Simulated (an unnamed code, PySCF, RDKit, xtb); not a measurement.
# C3H10SeSi2: ranking a sample of isomers, part 2 of 2

Which of a sample of isomers of C3H10SeSi2 is the most stable in the gas at 298.15 K, and what are its properties? The sample is small against all isomers, and the most stable one of this formula need not be in it.

xtb, the unnamed code and PySCF; isolated molecules. Earlier steps stand in the parts before.

### Step 11. c961b at CCSD(T)/def2-SVP

input.yaml reads:

```yaml
crystal:
  periodic: [false, false, false]
  atoms:
    - {symbol: C, position_ang: [-0.261498, -0.625296, -2.173658]}
    - {symbol: C, position_ang: [0.238179, 0.003374, -1.096564]}
    - {symbol: C, position_ang: [-0.477722, 1.139553, -0.412579]}
    - {symbol: Se, position_ang: [1.480089, -1.397426, 1.773689]}
    - {symbol: Si, position_ang: [1.855992, -0.604392, -0.362880]}
    - {symbol: Si, position_ang: [-0.339536, -2.681184, 1.192680]}
    - {symbol: H, position_ang: [0.259246, -1.459269, -2.654583]}
    - {symbol: H, position_ang: [-1.219560, -0.327863, -2.618185]}
    - {symbol: H, position_ang: [-1.437752, 1.370112, -0.900451]}
    - {symbol: H, position_ang: [-0.673215, 0.895921, 0.645408]}
    - {symbol: H, position_ang: [0.139007, 2.054757, -0.412274]}
    - {symbol: H, position_ang: [2.847817, 0.493612, -0.186110]}
    - {symbol: H, position_ang: [2.417574, -1.675048, -1.232938]}
    - {symbol: H, position_ang: [-0.042622, -3.497027, -0.018125]}
    - {symbol: H, position_ang: [-0.600553, -3.572714, 2.356118]}
    - {symbol: H, position_ang: [-1.540370, -1.840855, 0.930166]}
basis:
  gaussian: {orbitals: def2-SVP}
correlation: {method: ccsd_t, frozen_orbitals: {H: 0, C: 1, Si: 5, Se: 9}}
```

Started as:

```
$ dft run input.yaml --threads 4 --pin off --max-ram 7830MiB --events-out events.jsonl --progress --plain --runs-dir runs
```

Standard output, shortened:

```text
Warning: RAYON_NUM_THREADS=4 ignored (pool sized by the plan → 4); use --threads N
Functional definition: HF
  name "HF"
[...]
1594 factors; integrals over basis functions are off by at most 1.2e-3 eV
[...]
mean field -84262.88702406 eV, -3096.6039826980 hartree, gradient 4.2e-6 eV, S^2 0.000000; 0 other end points of the search recorded, 0 dependent functions left out
22 core orbitals not correlated: weight in the atoms' cores, before any rotation towards them, 1.000 or more for the frozen orbitals, at most 0.000 for the correlated occupied ones
reference -84262.88702406 eV, -3096.6039826980 hartree; 23, 23 occupied and 115, 115 virtual orbitals, 1594 factors
second order -23.10887318 eV of doubles, -0.00000000 eV of singles
cycle   1  -24.25271484 eV  change    -1.1e0 eV  update   1.1e-1
[...]
cycle   9  -25.11107302 eV  change   -3.6e-6 eV  update   1.5e-5
perturbative correction -0.81581409 eV, -0.0299806147 hartree
Total energy: -84288.81391117 eV, -3097.5567782253 hartree
```

It took 50 s on 4 threads of Arm Neoverse V1, shared host; peak memory 1.5 GiB.

### Step 12. Free energies and the winner

Energies in kcal/mol from c953a; G adds the thermal terms to the CCSD(T)/def2-SVP + MP2/def2-TZVPP - MP2/def2-SVP energy. The columns left of the relaxed level are at the tight-binding geometries.

```tsv
label	SMILES	spin	GFN2-xTB	HF/STO-3G	r2SCAN-D4/def2-SVP	B3LYP-D3(BJ)/def2-SVP	HF/def2-SVP	MP2/def2-SVP	CCSD(T)/def2-SVP + MP2/def2-TZVPP - MP2/def2-SVP	G	share at equilibrium	T1
c953a	C1C[Se][SiH2]C[SiH2]1	singlet	0.0	0.0	0.0	0.0	0.0	0.0	0.0	0.0	100.0 %	0.009
c961b	C=C(C)[SiH2][Se][SiH3]	singlet	-7.1	35.2	12.2	8.3	3.2	8.9	9.7	4.9	< 0.1 %	0.010
c433c	C=CC[SiH2][Se][SiH3]	singlet	-5.3	36.9	14.8	10.9	4.3	11.7	11.8	6.6	< 0.1 %	0.010
```

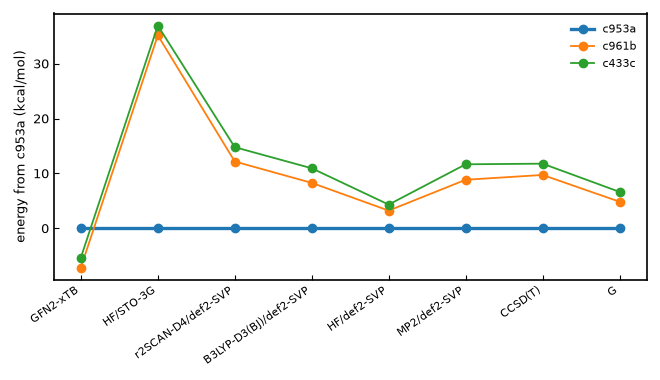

The finalists at each level, measured from c953a.

Lowest found: c953a, `C1C[Se][SiH2]C[SiH2]1`, a singlet. Bond lengths: C1–C2 1.529 Å, C2–Se4 1.999 Å, C3–Si5 1.889 Å, Se4–Si5 2.307 Å, C1–Si6 1.908 Å, C3–Si6 1.891 Å, C1–H7 1.106 Å, C1–H8 1.103 Å, C2–H9 1.100 Å, C2–H10 1.099 Å, Si5–H11 1.494 Å, Si5–H12 1.490 Å, C3–H13 1.104 Å, C3–H14 1.103 Å, Si6–H15 1.495 Å, Si6–H16 1.491 Å. Some angles: C1–C2–Se4 113.8°, C2–C1–Si6 114.9°, C2–Se4–Si5 95.8°, C3–Si5–Se4 108.3°, Si5–C3–Si6 112.8°, C1–Si6–C3 108.7°, C1–C2–H9 111.8°, C1–C2–H10 112.0°, Se4–C2–H9 104.0°, Se4–C2–H10 107.7°.

```xyz
16

C    -0.9223   -1.7447    1.0097
C    -1.0402   -0.3360    1.5930
C     1.7663   -0.6005    0.0124
Se   -1.1806    1.1013    0.2106
Si    1.0603    1.1162   -0.3357
Si    0.4987   -1.9811   -0.2411
H    -0.7829   -2.4613    1.8400
H    -1.8668   -2.0243    0.5139
H    -1.9535   -0.2171    2.1937
H    -0.1918   -0.0897    2.2473
H     1.8073    2.1554    0.4346
H     1.1419    1.4574   -1.7842
H     2.1248   -0.6365    1.0556
H     2.6473   -0.7613   -0.6321
H     1.1308   -3.3187   -0.0270
H    -0.0073   -1.9360   -1.6433
```

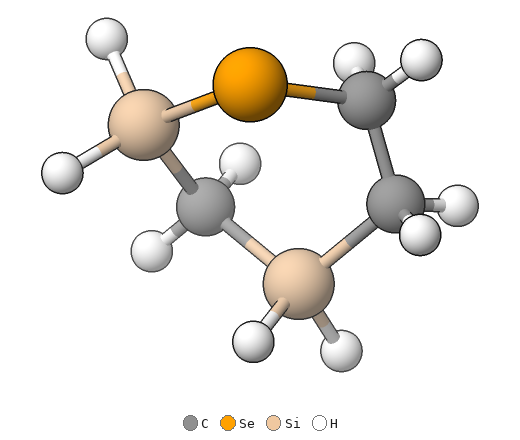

The lowest structure found, seen from a chosen angle (carbon grey, selenium orange, silicon light orange, hydrogen white).

### Step 13. Density, orbitals and dipole (PBE0/def2-SVPD)

input.yaml reads:

```yaml
crystal:
  periodic: [false, false, false]
  atoms:
    - {symbol: C, position_ang: [-0.922305, -1.744687, 1.009674]}
    - {symbol: C, position_ang: [-1.040231, -0.335951, 1.593011]}
    - {symbol: C, position_ang: [1.766297, -0.600533, 0.012378]}
    - {symbol: Se, position_ang: [-1.180639, 1.101324, 0.210615]}
    - {symbol: Si, position_ang: [1.060350, 1.116243, -0.335728]}
    - {symbol: Si, position_ang: [0.498676, -1.981147, -0.241140]}
    - {symbol: H, position_ang: [-0.782944, -2.461274, 1.839991]}
    - {symbol: H, position_ang: [-1.866761, -2.024314, 0.513875]}
    - {symbol: H, position_ang: [-1.953490, -0.217073, 2.193658]}
    - {symbol: H, position_ang: [-0.191789, -0.089707, 2.247298]}
    - {symbol: H, position_ang: [1.807267, 2.155410, 0.434640]}
    - {symbol: H, position_ang: [1.141904, 1.457428, -1.784225]}
    - {symbol: H, position_ang: [2.124835, -0.636513, 1.055573]}
    - {symbol: H, position_ang: [2.647264, -0.761259, -0.632079]}
    - {symbol: H, position_ang: [1.130767, -3.318655, -0.026995]}
    - {symbol: H, position_ang: [-0.007309, -1.936031, -1.643315]}
basis:
  gaussian:
    orbitals: def2-SVPD
hamiltonian:
  xc: {name: PBE0}
output: {forces: true, orbitals: {seedname: orbitals}}
```

Started as:

```
$ dft run input.yaml --threads 4 --pin off --max-ram 7830MiB --events-out events.jsonl --progress --plain --runs-dir runs
```

Standard output, shortened:

```text
Warning: RAYON_NUM_THREADS=4 ignored (pool sized by the plan → 4); use --threads N
Functional definition: PBE0
  name "PBE0"
[...]
2247 factors; integrals over basis functions are off by at most 1.2e-3 eV
[...]
mean field -84346.97147147 eV, -3099.6940291458 hartree, gradient 2.0e-5 eV, S^2 0.000000; 0 other end points of the search recorded, 0 dependent functions left out
[...]
Atom 11 at     1.141904     1.457428    -1.784225 Å, force    -0.014232     0.003996    -0.044917 eV/Å
Atom 12 at     2.124835    -0.636513     1.055573 Å, force     0.001187     0.004473    -0.030707 eV/Å
Atom 13 at     2.647264    -0.761259    -0.632079 Å, force    -0.041075     0.012024     0.033043 eV/Å
Atom 14 at     1.130767    -3.318655    -0.026995 Å, force     0.016210    -0.034858     0.013716 eV/Å
Atom 15 at    -0.007309    -1.936031    -1.643315 Å, force    -0.022588    -0.005905    -0.051532 eV/Å
Dipole moment:     0.197389    -0.256848     0.262521 e Å
```

Wall time 10 s (4 threads of Arm Neoverse V1, shared host); peak memory 0.95 GiB.

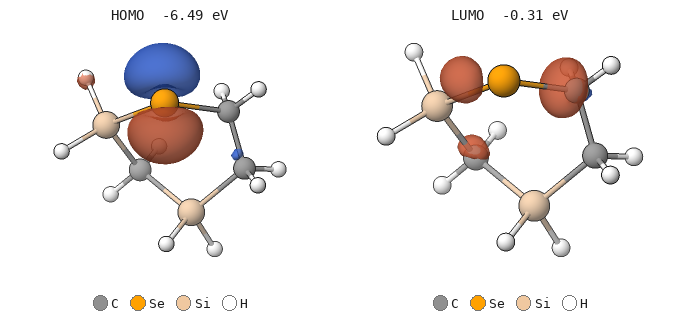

Frontier orbitals of this run, surfaces at ±0.2 Å^-3/2.

### Step 14. Electronic excitations (TD-PBE0/def2-SVPD)

An in-house driver calls PySCF's response routines at TD-PBE0/def2-SVPD; it has no typed input.

Standard output:

```text
coarse grid: 60416 points
cycle   1  E = -3099.6550997637  dE = -6.408e-01  |g| = 3.841e-01  |ddm| = 4.883e+00
cycle   2  E = -3099.6477101101  dE =  7.390e-03  |g| = 4.084e-01  |ddm| = 1.072e+00
cycle   3  E = -3099.6930689578  dE = -4.536e-02  |g| = 6.119e-02  |ddm| = 5.502e-01
cycle   4  E = -3099.6939969390  dE = -9.280e-04  |g| = 2.330e-02  |ddm| = 1.305e-01
cycle   5  E = -3099.6941573069  dE = -1.604e-04  |g| = 8.191e-03  |ddm| = 4.460e-02
cycle   6  E = -3099.6941698771  dE = -1.257e-05  |g| = 1.153e-03  |ddm| = 1.112e-02
cycle   7  E = -3099.6941702388  dE = -3.616e-07  |g| = 5.251e-04  |ddm| = 2.919e-03
final grid: 124272 points
cycle   8  E = -3099.6941132576  dE = -2.154e-07  |g| = 7.036e-04  |ddm| = 9.953e-03
cycle   9  E = -3099.6941130930  dE =  1.646e-07  |g| = 1.018e-03  |ddm| = 2.582e-03
cycle  10  E = -3099.6941134072  dE = -3.142e-07  |g| = 5.751e-05  |ddm| = 1.449e-03
cycle  11  E = -3099.6941134079  dE = -7.308e-10  |g| = 1.881e-05  |ddm| = 1.059e-04
converged SCF energy = -3099.6941134079

Static polarisability (au): isotropic 115.033, principal 97.206 120.959 126.935

Singlet excitations
state   eV       nm        f      main configurations
  1   4.7776    259.5   0.00235   H->L 0.92
  2   5.3412    232.1   0.02041   H->L+1 0.96
  3   5.8447    212.1   0.02391   H->L+2 0.92
  4   6.2826    197.3   0.01523   H->L+3 0.93
  5   6.3466    195.4   0.01755   H->L+4 0.89
  6   6.5519    189.2   0.00437   H-1->L 0.77
  7   6.6098    187.6   0.00139   H->L+5 0.63, H->L+6 0.25
  8   6.6981    185.1   0.01716   H->L+6 0.50, H->L+5 0.28, H->L+7 0.09

Triplet excitations (Tamm-Dancoff, eV): 4.3412 4.9194 5.6362
```

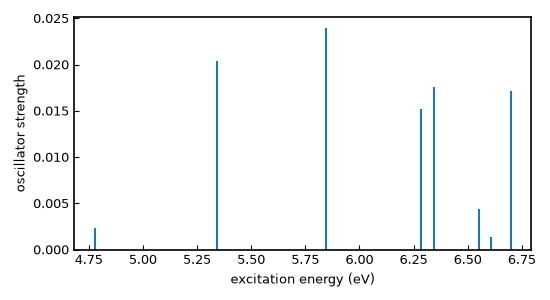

Vertical excitations as sticks.

The roots found:

```tsv
excited state	energy (eV)	strength
1	4.778	0.0024
2	5.341	0.0204
3	5.845	0.0239
4	6.283	0.0152
5	6.347	0.0175
6	6.552	0.0044
7	6.610	0.0014
8	6.698	0.0172
```

### Step 15. NMR shieldings (GIAO PBE0/pcSseg-1)

An in-house driver calls PySCF's response routines at GIAO PBE0/pcSseg-1; it has no typed input.

Standard output:

```text
coarse grid: 60416 points
cycle   1  E = -3099.9018880813  dE = -7.225e-01  |g| = 7.462e-01  |ddm| = 3.744e+00
cycle   2  E = -3099.8969406967  dE =  4.947e-03  |g| = 5.390e-01  |ddm| = 7.191e-01
cycle   3  E = -3099.9425286696  dE = -4.559e-02  |g| = 1.641e-01  |ddm| = 5.156e-01
cycle   4  E = -3099.9494223489  dE = -6.894e-03  |g| = 3.750e-02  |ddm| = 1.928e-01
cycle   5  E = -3099.9497845466  dE = -3.622e-04  |g| = 1.237e-02  |ddm| = 4.955e-02
cycle   6  E = -3099.9498197060  dE = -3.516e-05  |g| = 1.620e-03  |ddm| = 1.071e-02
cycle   7  E = -3099.9498201571  dE = -4.511e-07  |g| = 7.877e-04  |ddm| = 2.588e-03
final grid: 124272 points
cycle   8  E = -3099.9497877051  dE = -2.728e-08  |g| = 1.023e-03  |ddm| = 3.269e-03
cycle   9  E = -3099.9497873992  dE =  3.059e-07  |g| = 1.440e-03  |ddm| = 2.795e-03
cycle  10  E = -3099.9497880245  dE = -6.253e-07  |g| = 9.826e-05  |ddm| = 1.607e-03
cycle  11  E = -3099.9497880272  dE = -2.647e-09  |g| = 1.366e-05  |ddm| = 1.051e-04
cycle  12  E = -3099.9497880272  dE = -2.956e-11  |g| = 8.157e-06  |ddm| = 2.458e-05
converged SCF energy = -3099.9497880272

GIAO shielding tensors (ppm)
atom      isotropic    diamagn.    paramagn.     s11        s22        s33       span
  0 C      172.210     251.058     -78.848    155.414    167.044    194.173     38.759
  1 C      159.264     247.125     -87.861    137.319    165.147    175.326     38.007
  2 C      200.750     258.013     -57.263    192.970    201.423    207.857     14.887
  3 Se    1973.085    3002.226   -1029.141   1542.601   1888.056   2488.598    945.996
  4 Si     375.264     878.875    -503.611    337.971    368.841    418.979     81.008
  5 Si     396.584     878.896    -482.312    369.527    387.513    432.711     63.184
  6 H       30.142      28.412       1.730     24.109     27.229     39.087     14.978
  7 H       30.005      29.721       0.284     25.814     27.859     36.344     10.530
  8 H       28.686      29.655      -0.969     21.146     27.561     37.351     16.205
  9 H       28.914      31.266      -2.352     23.926     27.230     35.586     11.660
 10 H       26.036      27.946      -1.910     21.303     24.101     32.704     11.401
 11 H       26.362      28.314      -1.952     22.462     23.980     32.643     10.181
 12 H       31.241      31.010       0.231     27.032     27.851     38.839     11.806
 13 H       31.201      29.073       2.129     25.776     27.260     40.568     14.792
 14 H       27.052      27.997      -0.945     23.276     24.591     33.289     10.013
 15 H       27.043      28.495      -1.452     24.142     24.698     32.290      8.149
```

Isotropic shieldings, averaged over atoms that the bond graph makes equivalent (absolute, not shifts; non-relativistic, which misses 10 ppm and more beside bromine and heavier atoms):

```tsv
atoms	shielding (ppm)
C1	172.2
C2	159.3
C3	200.7
Se4	1973.1
Si5	375.3
Si6	396.6
H7, H8	30.07
H9, H10	28.80
H11, H12	26.20
H13, H14	31.22
H15, H16	27.05
```

### Step 16. The cation at the same geometry (PBE0/def2-SVPD)

input.yaml: that of step 13 with these lines changed.

```diff
@@ -24,2 +24,5 @@
   xc: {name: PBE0}
-output: {forces: true, orbitals: {seedname: orbitals}}
+magnetization:
+  spin_polarized: true
+  initial_magnetization: 1
+total_charge: 1
```

Started as:

```
$ dft run input.yaml --threads 4 --pin off --max-ram 7830MiB --events-out events.jsonl --progress --plain --runs-dir runs
```

Standard output, shortened:

```text
Warning: RAYON_NUM_THREADS=4 ignored (pool sized by the plan → 4); use --threads N
[... 2 set-up lines as earlier in the session ...]
[...]
2111 factors; their error is unknown
[...]
mean field -84338.58110875 eV, -3099.3856890032 hartree, gradient 3.1e-5 eV, S^2 0.754452; 2 other end points of the search recorded, 0 dependent functions left out
reference -84338.58116744 eV, -3099.3856911598 hartree; 45, 44 occupied and 184, 185 virtual orbitals, 2111 factors
Total energy: -84338.58116744 eV, -3099.3856911598 hartree
```

Run time: 18 s. Hardware: 4 threads of Arm Neoverse V1, shared host; peak memory 1.3 GiB.

Difference from the parent: 8.39 eV.

### Step 17. The anion at the same geometry (PBE0/def2-SVPD)

input.yaml: that of step 16 with these lines changed.

```diff
@@ -20,9 +20,6 @@
 basis:
-  gaussian:
-    orbitals: def2-SVPD
-hamiltonian:
-  xc: {name: PBE0}
-magnetization:
-  spin_polarized: true
-  initial_magnetization: 1
-total_charge: 1
+  gaussian: {orbitals: def2-SVPD}
+total_charge: -1
+magnetization: {spin_polarized: true, initial_magnetization: 1}
+hamiltonian: {xc: {name: PBE0}}
+scf: {lower_state_search: off}
```

Started as:

```
$ dft run input.yaml --threads 4 --pin off --max-ram 7830MiB --events-out events.jsonl --progress --plain --runs-dir runs
```

Standard output, shortened:

```text
Warning: RAYON_NUM_THREADS=4 ignored (pool sized by the plan → 4); use --threads N
[... 2 set-up lines as earlier in the session ...]
[...]
2111 factors; their error is unknown
[...]
mean field -84346.02235716 eV, -3099.6591498383 hartree, gradient 4.9e-6 eV, S^2 0.751300; 0 other end points of the search recorded, 0 dependent functions left out
reference -84346.02241205 eV, -3099.6591518553 hartree; 46, 45 occupied and 183, 184 virtual orbitals, 2111 factors
Total energy: -84346.02241205 eV, -3099.6591518553 hartree
Checks for a lower state left out: stability, starts, cluster_reference, orbital_swaps, neighbouring_geometries, increment
```

It took 15 s on 4 threads of Arm Neoverse V1, shared host; peak memory 1.1 GiB.

Parent less the species with the added electron: -0.95 eV. The extra electron isn't bound at this geometry, so the number measures the basis, not the molecule.

### Step 18. The triplet at the same geometry (PBE0/def2-SVPD)

input.yaml reads:

```yaml
basis:
  gaussian: {orbitals: def2-SVPD}
crystal:
  periodic: [false, false, false]
  atoms:
    - symbol: C
      position_ang: [-0.922305, -1.744687, 1.009674]
    - symbol: C
      position_ang: [-1.040231, -0.335951, 1.593011]
    - symbol: C
      position_ang: [1.766297, -0.600533, 0.012378]
    - symbol: Se
      position_ang: [-1.180639, 1.101324, 0.210615]
    - symbol: Si
      position_ang: [1.060350, 1.116243, -0.335728]
    - symbol: Si
      position_ang: [0.498676, -1.981147, -0.241140]
    - symbol: H
      position_ang: [-0.782944, -2.461274, 1.839991]
    - symbol: H
      position_ang: [-1.866761, -2.024314, 0.513875]
    - symbol: H
      position_ang: [-1.953490, -0.217073, 2.193658]
    - symbol: H
      position_ang: [-0.191789, -0.089707, 2.247298]
    - symbol: H
      position_ang: [1.807267, 2.155410, 0.434640]
    - symbol: H
      position_ang: [1.141904, 1.457428, -1.784225]
    - symbol: H
      position_ang: [2.124835, -0.636513, 1.055573]
    - symbol: H
      position_ang: [2.647264, -0.761259, -0.632079]
    - symbol: H
      position_ang: [1.130767, -3.318655, -0.026995]
    - symbol: H
      position_ang: [-0.007309, -1.936031, -1.643315]
magnetization: {spin_polarized: true, initial_magnetization: 2}
hamiltonian: {xc: pbe0}
```

Started as:

```
$ dft run input.yaml --threads 4 --pin off --max-ram 7830MiB --events-out events.jsonl --progress --plain --runs-dir runs
```

Standard output, shortened:

```text
Warning: RAYON_NUM_THREADS=4 ignored (pool sized by the plan → 4); use --threads N
[... 2 set-up lines as earlier in the session ...]
[...]
2111 factors; their error is unknown
[...]
mean field -84342.55418096 eV, -3099.5316967139 hartree, gradient 2.5e-5 eV, S^2 2.005611; 4 other end points of the search recorded, 0 dependent functions left out
reference -84342.55423729 eV, -3099.5316987840 hartree; 46, 44 occupied and 183, 185 virtual orbitals, 2111 factors
Total energy: -84342.55423729 eV, -3099.5316987840 hartree
```

It took 23 s on 4 threads of Arm Neoverse V1, shared host; peak memory 1.3 GiB.

It lies 4.42 eV above the singlet.

### Step 19. What came out

This closing draws on all 2 parts.

```
                                           quantity                                                                     value
                             lowest structure found                                            C1C[Se][SiH2]C[SiH2]1, singlet
                                      next finalist                 C=C(C)[SiH2][Se][SiH3], singlet, 4.9 kcal/mol higher in G
          share at equilibrium, among the finalists                                                                   100.0 %
                                             funnel  51 starts, 48 minima at GFN2-xTB, 11 screening runs, 4 relaxed, 3 ranked
                     dipole moment (PBE0/def2-SVPD)                                                                    2.00 D
                       HOMO energy (PBE0/def2-SVPD)                                                                  -6.49 eV
                       LUMO energy (PBE0/def2-SVPD)                                                                  -0.31 eV
                     HOMO–LUMO gap (PBE0/def2-SVPD)                                                                   6.18 eV
              lowest excitation (TD-PBE0/def2-SVPD)                                                       4.78 eV (f = 0.002)
       strongest of the states computed, same level                                                       5.84 eV (f = 0.024)
lowest triplet excitation, same level, Tamm-Dancoff                                                                   4.34 eV
                         vertical ionisation energy                                                                   8.39 eV
                         vertical electron affinity                        -0.95 eV (unbound: the value depends on the basis)
                      vertical triplet less singlet                                                                  +4.42 eV
```

In words: `C1C[Se][SiH2]C[SiH2]1` comes out lowest. The margin of 4.9 kcal/mol over the next finalist is beyond the usual error of the last level; it says nothing of structures that weren't ranked. HF/STO-3G, r2SCAN-D4/def2-SVP, B3LYP-D3(BJ)/def2-SVP, HF/def2-SVP and MP2/def2-SVP already put its bonding pattern lowest among the structures in one piece; GFN2-xTB favours the singlet [SiH3][Se][SiH2]C1CC1 (c973a, not a finalist). 6 minima inside the window were never screened. Lowest found is not proven lowest: the search is finite, and each finalist counts with one conformer. Only 14 drawn patterns were tried, so whole families of isomers are missing, and the result ranks this sample alone.
